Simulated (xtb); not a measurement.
**C$_{3}$H$_{10}$Sn: geometry relaxation (part 1 of 4)**

System: C$_{3}$H$_{10}$Sn, SMILES C[CH2][SnH2][CH3].
Method: GFN1-xTB (xtb 6.7.1).

The geometry comes from this level: GFN2-xTB.

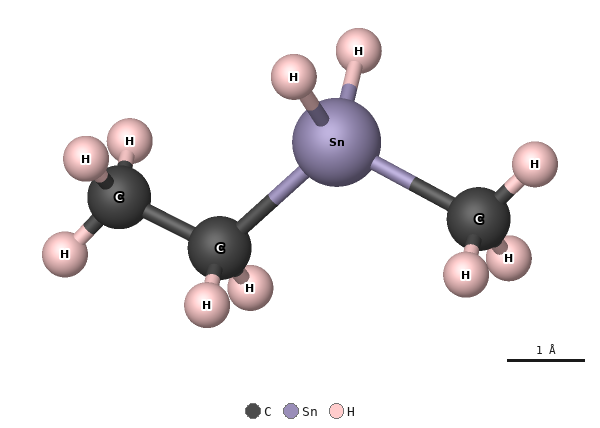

*The structure as given in the input (ball-and-stick view, seen at a tilt). Sticks mark near contacts.*

Bond lengths as drawn: C–C 1.52 Å, C–H 1.08 to 1.09 Å, C–Sn 2.17 to 2.18 Å and H–Sn 1.68 Å.

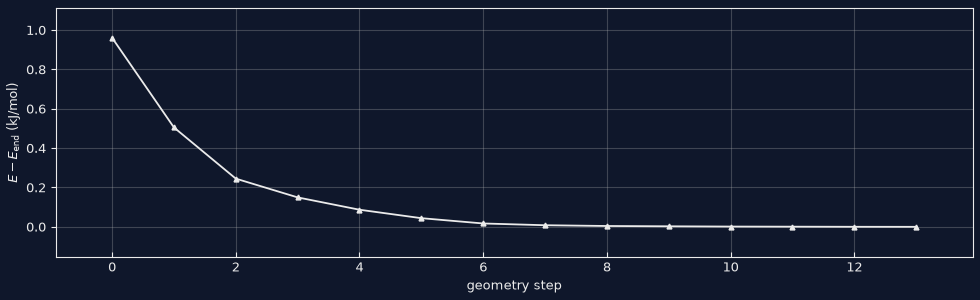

*Progress of the relaxation, step by step (steps are counted from 0).*

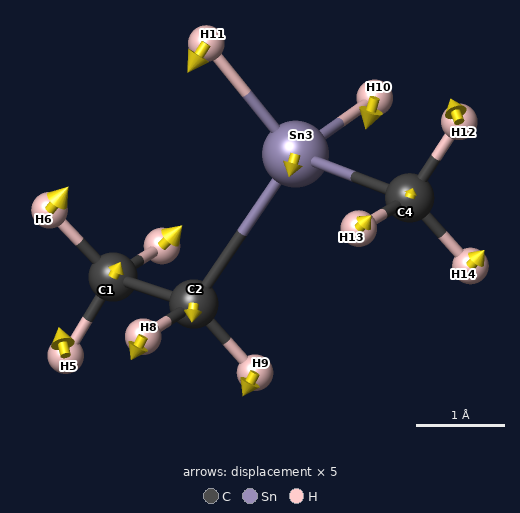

*The starting structure with the displacements as yellow arrows, magnified 5 times (ball-and-stick view, seen at a tilt). The two geometries are laid on each other by the best rigid fit.*

The largest move after the best rigid fit is that of H11, 0.080 Å. By element the largest moves are H 0.080 Å, Sn 0.055 Å, C 0.045 Å. Among the contacts that change: C2–Sn3 2.183 → 2.167 Å, C1–C2 1.515 → 1.522 Å, Sn3–H10 1.681 → 1.687 Å, C1–H5 1.089 → 1.093 Å. Among the angles that change: C1–C2–Sn3 114.1° → 110.9°. Over 13 geometry steps the energy falls by 0.96 kJ/mol. (Atoms are counted from 1 in the order of the input.)

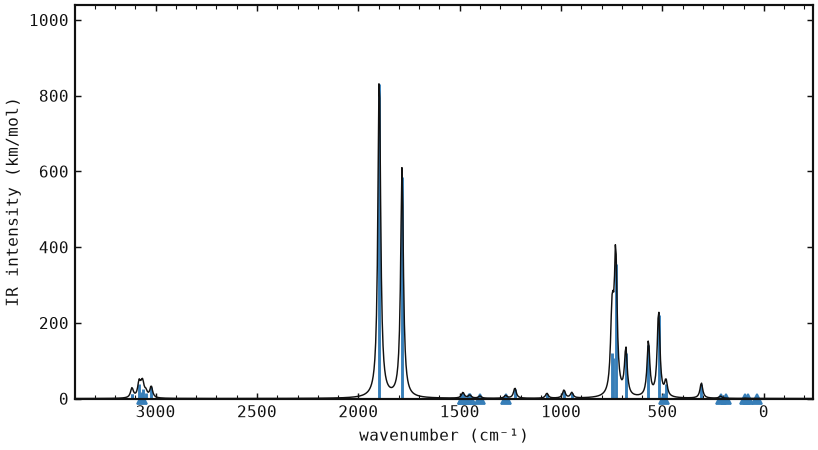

*Harmonic infrared spectrum, unscaled: sticks (degenerate modes added up, dark ones marked on the axis) with a Lorentzian envelope of 16 cm⁻¹ full width, scaled to the tallest stick.*

36 modes from 35 to 3118 cm⁻¹, none imaginary. The strongest line is at 1897 cm⁻¹ (831 km/mol).

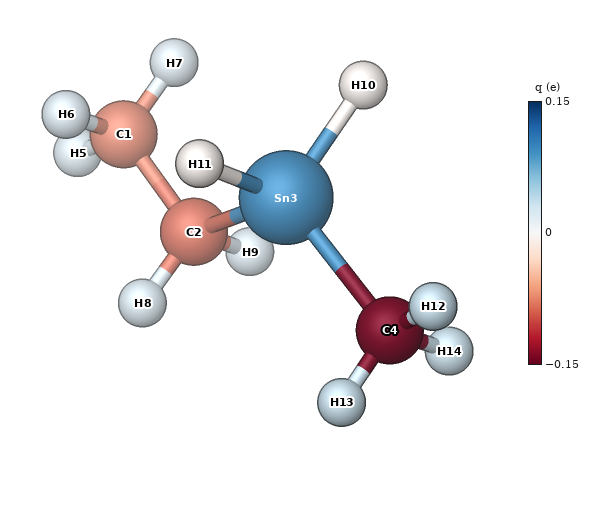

*Mulliken charges, as the colour of each atom (ball-and-stick view, seen at a tilt; atoms are numbered from 1 in the order of the input).*

By element: C −0.14 to −0.08, Sn +0.10 and H −0.01 to +0.03 e.

These pictures come from the run below.

## Input file (input.xyz)
```
14
start
C     -0.72761     2.24138    -0.01357
C     -0.93256     0.74096     0.04233
Sn     0.91705    -0.41587    -0.04804
C      0.56334    -2.55397     0.03147
H     -1.68958     2.74866     0.03307
H     -0.12088     2.58426     0.82007
H     -0.23242     2.53424    -0.93467
H     -1.44875     0.47156     0.96265
H     -1.56531     0.42277    -0.78496
H      1.77847    -0.03264    -1.43995
H      1.95399     0.03573     1.19613
H      1.49935    -3.09500    -0.02587
H      0.06824    -2.82010     0.95804
H     -0.06333    -2.86197    -0.79670
```

## File xcontrol
```
$chrg 0
$spin 0
$end
```

Command:
```bash
xtb --gfn 1 --ohess vtight --input xcontrol -P 1 -- input.xyz > xtb.out
```

## The program's output
```
* xtb version 6.7.1
   ID    Z sym.   atoms
    1    6 C      1, 2, 4
    2   50 Sn     3
    3    1 H      5-14

           -------------------------------------------------
          |                Calculation Setup                |
           -------------------------------------------------

          program call               : xtb --gfn 1 --ohess vtight --input xcontrol -P 1 -- input.xyz
          coordinate file            : input.xyz
          omp threads                :                     1

           -------------------------------------------------
          |                 G F N 1 - x T B                 |
           -------------------------------------------------

      * Hamiltonian:
        H0-scaling (s, p, d)           1.850000    2.250000    2.000000
        zeta-weighting                 0.000000
      * Dispersion:
        s8                             2.400000
        a1                             0.630000
        a2                             5.000000
        s9                             0.000000
      * Repulsion:
        kExp                           1.500000
        rExp                           1.000000
      * Coulomb:
        alpha                          2.000000
        third order                    atomic
        anisotropic                    false
      * Halogen bond correction:
        rad-scale                      1.300000
        damping                        0.440000

          ...................................................
          :                      SETUP                      :
          :.................................................:
          :  # basis functions                  42          :
          :  # atomic orbitals                  41          :
          :  # shells                           29          :
          :  # electrons                        26          :
          :  # halogen bonds                     0          :
          :  max. iterations                   250          :
          :  Hamiltonian                  GFN1-xTB          :
          :  restarted?                      false          :
          :  GBSA solvation                  false          :
          :  PC potential                    false          :
          :  electronic temp.          300.0000000     K    :
          :  accuracy                    1.0000000          :
          :  -> integral cutoff          0.2500000E+02      :
          :  -> integral neglect         0.1000000E-07      :
          :  -> SCF convergence          0.1000000E-05 Eh   :
          :  -> wf. convergence          0.2000000E-04 e    :
          :  Broyden damping             0.4000000          :
          :  net charge                          0          :
          :  unpaired electrons                  0          :
          ...................................................

 iter      E             dE          RMSdq      gap      omega  full diag
   1    -14.3368105 -0.143368E+02  0.664E+00    5.66       0.0  T
   2    -14.3609233 -0.241128E-01  0.412E+00    5.85       1.0  T
   3    -14.3613398 -0.416490E-03  0.499E-01    5.83       1.0  T
   4    -14.3619050 -0.565278E-03  0.868E-02    5.86       1.0  T
   5    -14.3619413 -0.362610E-04  0.147E-02    5.85       1.8  T
   6    -14.3619420 -0.754392E-06  0.418E-03    5.85       6.4  T
   7    -14.3619421 -0.531982E-07  0.347E-04    5.85      77.1  T
   8    -14.3619421 -0.569308E-09  0.177E-04    5.85     151.2  T
   9    -14.3619421 -0.133626E-09  0.326E-05    5.85     820.1  T

   *** convergence criteria satisfied after 9 iterations ***

         #    Occupation            Energy/Eh            Energy/eV
      -------------------------------------------------------------
         1        2.0000           -0.9327091             -25.3803
       ...           ...                  ...                  ...
         7        2.0000           -0.5130592             -13.9611
         8        2.0000           -0.5120016             -13.9323
         9        2.0000           -0.4940460             -13.4437
        10        2.0000           -0.4801218             -13.0648
        11        2.0000           -0.4664347             -12.6923
        12        2.0000           -0.4501246             -12.2485
        13        2.0000           -0.4248312             -11.5602 (HOMO)
        14                         -0.2098680              -5.7108 (LUMO)
        15                         -0.1742681              -4.7421
        16                         -0.1470228              -4.0007
        17                         -0.1278211              -3.4782
        18                         -0.1138651              -3.0984
       ...                                ...                  ...
        41                          1.2813528              34.8674
      -------------------------------------------------------------
                  HL-Gap            0.2149632 Eh            5.8494 eV
             Fermi-level           -0.3173496 Eh           -8.6355 eV

 SCC (total)                   0 d,  0 h,  0 min,  0.025 sec
 SCC setup                      ...        0 min,  0.000 sec (  0.613%)
 Dispersion                     ...        0 min,  0.000 sec (  0.367%)
 classical contributions        ...        0 min,  0.000 sec (  0.159%)
 integral evaluation            ...        0 min,  0.006 sec ( 22.806%)
 iterations                     ...        0 min,  0.006 sec ( 25.467%)
 molecular gradient             ...        0 min,  0.012 sec ( 49.209%)
 printout                       ...        0 min,  0.000 sec (  1.278%)

         :::::::::::::::::::::::::::::::::::::::::::::::::::::
         ::                     SUMMARY                     ::
         :::::::::::::::::::::::::::::::::::::::::::::::::::::
         :: total energy             -14.198668197919 Eh    ::
         :: gradient norm              0.009825127473 Eh/a0 ::
         :: HOMO-LUMO gap              5.849445845176 eV    ::
         ::.................................................::
         :: SCC energy               -14.361942097108 Eh    ::
         :: -> electrostatic           0.000984861276 Eh    ::
         :: repulsion energy           0.167556905013 Eh    ::
         :: dispersion energy         -0.004283005824 Eh    ::
         :: halogen bond corr.         0.000000000000 Eh    ::
         :: add. restraining           0.000000000000 Eh    ::
         :: total charge              -0.000000000000 e     ::
         :::::::::::::::::::::::::::::::::::::::::::::::::::::

      -----------------------------------------------------------
     |                   =====================                   |
     |                        A N C O P T                        |
     |                   =====================                   |
     |               Approximate Normal Coordinate               |
     |                Rational Function Optimizer                |
      -----------------------------------------------------------
      -----------------------------------------------------------
     |                   =====================                   |
     |                        A N C O P T                        |
     |                   =====================                   |
     |               Approximate Normal Coordinate               |
     |                Rational Function Optimizer                |
      -----------------------------------------------------------

          ...................................................
          :                      SETUP                      :
          :.................................................:
          :   optimization level         verytight          :
          :   max. optcycles                   280          :
          :   ANC micro-cycles                  20          :
          :   degrees of freedom                36          :
          :.................................................:
          :   RF solver                   davidson          :
          :   write xtbopt.log                true          :
          :   linear?                        false          :
          :   energy convergence         0.1000000E-06 Eh   :
          :   grad. convergence          0.2000000E-03 Eh/α :
          :   maxmium RF displ.          1.0000000          :
          :   Hlow (freq-cutoff)         0.1000000E-01      :
          :   Hmax (freq-cutoff)         5.0000000          :
          :   S6 in model hess.         20.0000000          :
          ...................................................

generating ANC from exact Hessian ...
Using Lindh-Hessian (1995)
 Shifting diagonal of input Hessian by    9.5922915766944259E-003
 Lowest  eigenvalues of input Hessian
    0.000000    0.000000    0.000000    0.000000    0.000000    0.000000
    0.010000    0.010272    0.010922    0.011049    0.011065    0.011212
    0.012218    0.012368    0.014480    0.019060    0.019986    0.028317
 Highest eigenvalues
    1.028748    1.086484    1.087418    1.120155    1.156731    1.217974

........................................................................
.............................. CYCLE    1 ..............................
........................................................................

 iter      E             dE          RMSdq      gap      omega  full diag
   1    -14.3619421 -0.143619E+02  0.118E-05    5.85       0.0  T
   2    -14.3619421 -0.619949E-12  0.335E-06    5.85    7979.4  T
   3    -14.3619421 -0.355271E-13  0.135E-06    5.85   19781.9  T
     SCC iter.                  ...        0 min,  0.002 sec
     gradient                   ...        0 min,  0.013 sec
 * total energy  :   -14.1986682 Eh     change       -0.5151435E-11 Eh
   gradient norm :     0.0098243 Eh/α   predicted     0.0000000E+00 (-100.00%)
   displ. norm   :     0.1601493 α      lambda       -0.5661061E-03
   maximum displ.:     0.1145499 α      in ANC's #8, #7, #5, ...

........................................................................
.............................. CYCLE    2 ..............................
........................................................................
```

The xtb run behind this (14 atoms in its input) took 1.6 s on one thread of Intel Xeon Platinum 8259CL (Skylake/Cascade Lake). The host was shared with other jobs.
